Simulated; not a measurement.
## Electronic structure of Gd₃AlF in real space

```
CELL_PARAMETERS angstrom
5.64754 0.00000 0.00000
0.00000 5.64754 0.00000
0.00000 0.00000 5.65958
ATOMIC_POSITIONS crystal
Gd 0.00000 0.50000 0.50000
Gd 0.50000 0.00000 0.50000
Gd 0.50000 0.50000 0.00000
Al 0.50000 0.50000 0.50000
F 0.00000 0.00000 0.00000
```

Space group P4/mmm; a structure generated by program, which may or may not match a known phase; the SCF solution may not be the lowest one; the program warned that another magnetic order may lie lower; spin-polarised.

Level of theory: DFT PBE, scalar-relativistic, plane waves, PAW.

Core electrons are frozen (PAW), and the valence fields are smoothed inside the atomic spheres.

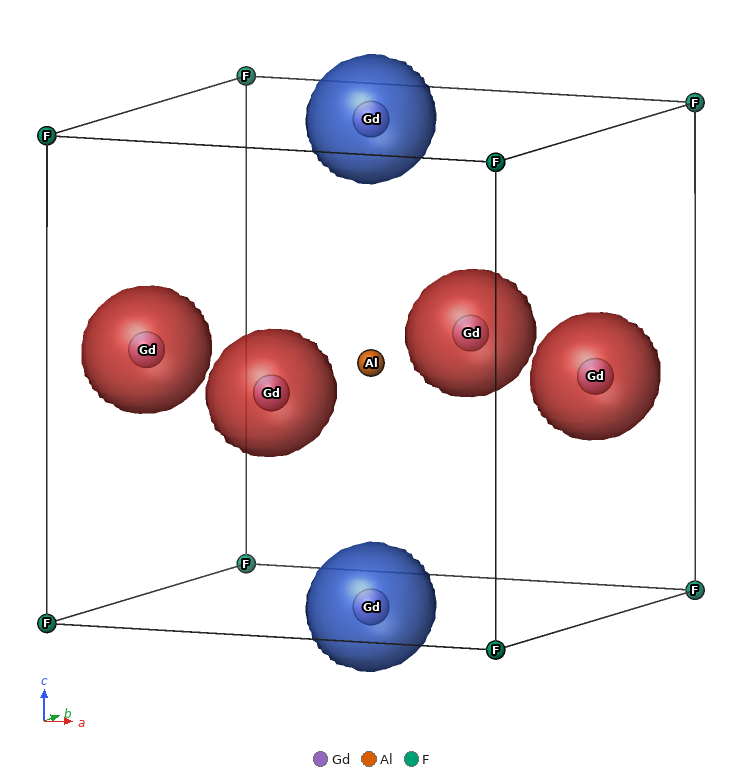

Figure 1. Isosurfaces of the magnetisation density (up minus down) at +0.8 (red) and −0.8 e/Å³ (blue), seen slightly off an axis.

> Which atoms carry the moments, and with what signs?

The spin density sits on Gd: +6.9 μB (×2) and −6.9 μB in one cell of 5 atoms: ferrimagnetic (opposed moments on unlike sites) in this solution. The cell of the calculation (5 atoms) carries 7.5 μB of net spin moment.

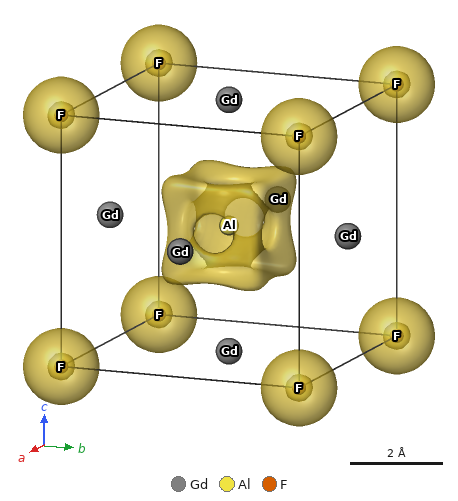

Figure 2. Isosurface of the ELF at 0.7 (yellow), seen slightly off an axis. Only the valence region is drawn (cores and ρ < 0.01 e/Å³ removed).

> What do the ELF domains correspond to?

The ELF exceeds this value in one region wrapped around Al (its valence shell) and one region wrapped around F (its valence shell), counted in one cell of 5 atoms. Regions shared between cells count once. Profiles from the grid: Gd–Al (2.82 Å): the ELF peaks at about 0.60 in the valence shell of Al, 1.0 Å from its nucleus, and drops to about 0.20 between the two atoms. Gd–F (3.99 Å): the ELF is about 0.05 at the midpoint: no localised pair shows between them.

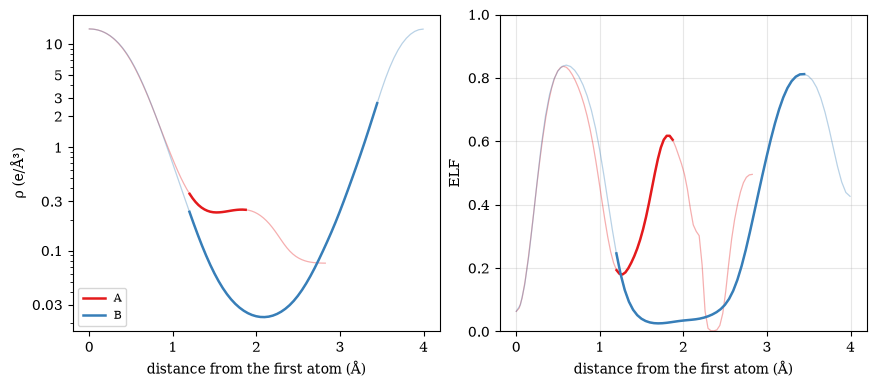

Figure 3. Valence electron density and electron localisation function along straight lines between neighbouring atoms. Thin, pale parts lie inside the atomic spheres.

> Which curve belongs to which contact (Gd–Al and Gd–F)? The first atom named is at distance zero.

Curve A: Gd–Al (2.82 Å): ρ at the midpoint is about 0.24 e/Å³; the ELF peaks at about 0.60 in the valence shell of Al, 1.0 Å from its nucleus, and drops to about 0.20 between the two atoms. Curve B: Gd–F (3.99 Å): ρ is about 0.02 e/Å³ halfway; the ELF is about 0.05 at the midpoint; no localised pair shows between them.

Time and hardware: the PBE cell relaxation behind this (5 atoms in its input) needed 7.1 min of wall time on one thread of Arm Neoverse V2, with a peak memory of 1.1 GiB. The command was `dft run input.yaml --threads 1 --pin off --max-ram 2560MiB --backend cpu --events-out ev --progress --plain --runs-dir out`. The host was shared, and the program was a development build.
